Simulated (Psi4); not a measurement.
**C3H4F2 (SMILES C/C(F)=C\F) at BHLYP/6-31G(d) (spherical functions)**

Aim: the vertical ionisation energy of C3H4F2 at BHLYP/6-31G* (spherical functions), from 2 runs. 

The results are computed with Psi4 1.11.

1 further run of the same task is left out (set aside as unsound or not needed).

### 1 The structure to begin with

C3H4F2 has 9 atoms, charge 0, and is taken as a singlet. SMILES: `C/C(F)=C\F`. The shape is that of a PBE0-D4/def2-TZVP optimisation.

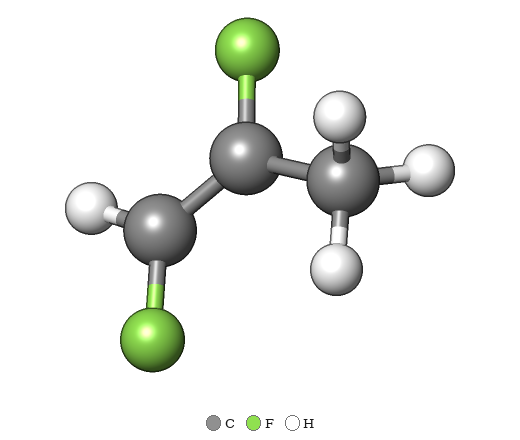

The structure, seen from a chosen angle (carbon grey, fluorine green, hydrogen white).

### 2 A single-point energy at BHLYP/6-31G(d) (spherical functions)

The input, calc.in:

```
memory 2200 MB

molecule m {
  0 1
  C
  C 1 r2
  F 2 r3 1 a3
  C 2 r4 3 a4 1 d4
  F 4 r5 2 a5 3 d5
  H 1 r6 2 a6 4 d6
  H 1 r7 6 a7 2 d7
  H 1 r8 6 a8 7 d8
  H 4 r9 2 a9 3 d9

  r2 = 1.475545
  r3 = 1.345748
  a3 = 114.44347
  r4 = 1.322829
  a4 = 117.1421
  d4 = -179.99982
  r5 = 1.339409
  a5 = 120.89604
  d5 = -179.99975
  r6 = 1.088903
  a6 = 110.27073
  d6 = 0.06328
  r7 = 1.093322
  a7 = 109.00429
  d7 = 121.28597
  r8 = 1.093431
  a8 = 109.00441
  d8 = 117.43614
  r9 = 1.081599
  a9 = 124.54703
  d9 = 0.00456
  units angstrom
  symmetry c1
  no_reorient
  no_com
}

set globals {
  basis 6-31G*
  puream true
  e_convergence 1e-09
  d_convergence 1e-08
  scf_type pk
  dft_radial_points 99
  dft_spherical_points 590
}

e, wfn = energy('bhhlyp', return_wfn=True)
oeprop(wfn, 'DIPOLE', 'WIBERG_LOWDIN_INDICES', 'MAYER_INDICES')
```

On the command line:

```sh
$ psi4 calc.in calc.out -n 1
```

calc.out, shortened:

```text
[...]
  Running in c1 symmetry.
[...]
  Nuclear repulsion =  172.975190495798955
[...]
  Multiplicity = 1
[...]
  Nalpha       = 20
  Nbeta        = 20
[...]
    Number of basis functions: 78
[...]
   @RKS iter   1:  -316.11994192185813   -4.93110e-01   5.71523e-03 ADIIS/DIIS
[...]
   @RKS iter  12:  -316.21682447690409   -7.38964e-13   2.42266e-09 DIIS
[...]
    Orbital Energies [Eh]
    ---------------------
    Doubly Occupied:
       1A    -25.321140     2A    -25.319493     3A    -10.680295
       4A    -10.668397     5A    -10.597259     6A     -1.381506
       7A     -1.376458     8A     -0.913128     9A     -0.820623
      10A     -0.684810    11A     -0.628436    12A     -0.606114
      13A     -0.569267    14A     -0.541090    15A     -0.538223
      16A     -0.491784    17A     -0.483674    18A     -0.473647
      19A     -0.437183    20A     -0.294265
[...]
  @RKS Final Energy:  -316.21682447690409
   => Energetics <=
    Nuclear Repulsion Energy =            172.9751904957989552
    One-Electron Energy =                -778.3118111566496964
    Two-Electron Energy =                 309.1624635312437590
    DFT Exchange-Correlation Energy =     -20.0426673472971117
    Empirical Dispersion Energy =           0.0000000000000000
    VV10 Nonlocal Energy =                  0.0000000000000000
    Total Energy =                       -316.2168244769040939
[...]
 Multipole Moments:
 ------------------------------------------------------------------------------------
     Multipole            Electronic (a.u.)      Nuclear  (a.u.)        Total (a.u.)
 ------------------------------------------------------------------------------------
 L = 1.  Multiply by 2.5417464519 to convert [e a0] to [Debye]
 Dipole X            :         -0.0001976            0.0002016            0.0000040
 Dipole Y            :          0.8575052           -0.9207220           -0.0632167
 Dipole Z            :          4.1922436           -4.4237966           -0.2315529
 Magnitude           :                                                    0.2400273
[...]
```

Wall time 9.3 s (1 thread of Intel Xeon 6975P-C (Granite Rapids), shared host); peak memory 1.3 GiB.

### 3 The doublet cation: energy and gradient at UBHLYP/6-31G(d) (spherical functions)

The input, job.py:

```python
import psi4

psi4.set_memory(2200000000)
psi4.set_num_threads(1)
psi4.core.set_output_file('psi4.out', False)

m = psi4.geometry("""
1 2
C     -0.083600    -0.905600    -0.707100
C      0.463600     0.193800     0.110900
F      1.803900     0.306600     0.067200
C     -0.190800     1.061800     0.864700
F     -1.525900     1.018200     0.962800
H     -1.168900    -0.934100    -0.623300
H      0.324300    -1.864700    -0.376800
H      0.189000    -0.770100    -1.757300
H      0.276900     1.847900     1.441900
symmetry c1
""")

psi4.set_options({
    'basis': '6-31G*',
    'reference': 'uks',
    'puream': True,
    'e_convergence': 1e-09,
    'd_convergence': 1e-08,
    'scf_type': 'pk',
    'dft_radial_points': 99,
    'dft_spherical_points': 590,
    'maxiter': 100,
})

E, wfn = psi4.gradient('bhhlyp', return_wfn=True)
psi4.oeprop(wfn, 'LOWDIN_CHARGES', 'MULLIKEN_CHARGES', 'DIPOLE')
print('gradient / Eh bohr^-1')
print(E.np.round(6))
print(f'energy = {wfn.energy():.10f} Eh')
```

On the command line:

```sh
$ python job.py
```

psi4.out, shortened:

```text
[...]
  Running in c1 symmetry.
[...]
  Nuclear repulsion =  172.975178843140895
[...]
  Multiplicity = 2
[...]
  Nalpha       = 20
  Nbeta        = 19
[...]
    Number of basis functions: 78
[...]
   @UKS iter   1:  -315.79566870820355   -1.68837e-01   5.14011e-03 ADIIS/DIIS
[...]
   @UKS iter  14:  -315.87186254876326   -1.93268e-12   8.88232e-09 DIIS
[...]
   @S^2 Observed:                7.527771618E-01
[...]
  @UKS Final Energy:  -315.87186254876326
   => Energetics <=
    Nuclear Repulsion Energy =            172.9751788431408954
    One-Electron Energy =                -767.1919730680805287
    Two-Electron Energy =                 298.1735563388633636
    DFT Exchange-Correlation Energy =     -19.8286246626870728
    Empirical Dispersion Energy =           0.0000000000000000
    VV10 Nonlocal Energy =                  0.0000000000000000
    Total Energy =                       -315.8718625487632607
[...]
  -Total Gradient:
     Atom            X                  Y                   Z
    ------   -----------------  -----------------  -----------------
       1        0.012212605199    -0.008510248670    -0.007842784925
       2       -0.088835187489     0.078048950275     0.070752131467
       3        0.058941417987    -0.004786453903    -0.009659586869
       4        0.088806766771    -0.066917453946    -0.061917802652
       5       -0.062736726050     0.003970031236     0.009384318252
       6       -0.003155171608     0.000812110808     0.000941021537
       7       -0.003042583247    -0.002652801579    -0.000092837041
       8       -0.003229010858    -0.000979874280    -0.002263487439
       9        0.001043899307     0.001023194492     0.000704341516
[...]
 Multipole Moments:
 ------------------------------------------------------------------------------------
     Multipole            Electronic (a.u.)      Nuclear  (a.u.)        Total (a.u.)
 ------------------------------------------------------------------------------------
 L = 1.  Multiply by 2.5417464519 to convert [e a0] to [Debye]
 Dipole X            :          0.7558740           -0.7884857           -0.0326117
 Dipole Y            :          3.4104251           -3.5230052           -0.1125801
 Dipole Z            :          2.6314181           -2.7174307           -0.0860126
 Magnitude           :                                                    0.1453821
[...]
```

Standard output:

```text
gradient / Eh bohr^-1
[[ 1.2213e-02 -8.5100e-03 -7.8430e-03]
 [-8.8835e-02  7.8049e-02  7.0752e-02]
 [ 5.8941e-02 -4.7860e-03 -9.6600e-03]
 [ 8.8807e-02 -6.6917e-02 -6.1918e-02]
 [-6.2737e-02  3.9700e-03  9.3840e-03]
 [-3.1550e-03  8.1200e-04  9.4100e-04]
 [-3.0430e-03 -2.6530e-03 -9.3000e-05]
 [-3.2290e-03 -9.8000e-04 -2.2630e-03]
 [ 1.0440e-03  1.0230e-03  7.0400e-04]]
energy = -315.8718625488 Eh
```

Wall time 19 s (1 thread of Intel Xeon 6975P-C (Granite Rapids), shared host); peak memory 1.3 GiB.

### 4 Results

Level: BHLYP/6-31G* (spherical functions).

| quantity | value |
| --- | --- |
| singlet C3H4F2: total energy | -316.21682 Eh |
| singlet C3H4F2: dipole moment | 0.61 D |
| singlet C3H4F2: HOMO energy | -8.01 eV |
| singlet C3H4F2: LUMO energy | 2.24 eV |
| singlet C3H4F2: HOMO–LUMO gap | 10.25 eV |
| doublet cation: total energy | -315.87186 Eh |
| doublet cation: HOMO energy (highest over α and β) | -16.82 eV |
| doublet cation: LUMO energy (lowest over α and β) | -10.77 eV |
| doublet cation: ⟨S²⟩ | 0.753 |
| doublet cation: largest force on an atom | 7.086 eV/Å |
| vertical ionisation energy (to the doublet cation) | 9.387 eV |

**Reading.** The vertical ionisation energy comes to 9.39 eV (906 kJ/mol). The negative HOMO energy of the first species, 8.01 eV, lies 1.38 eV below that difference.
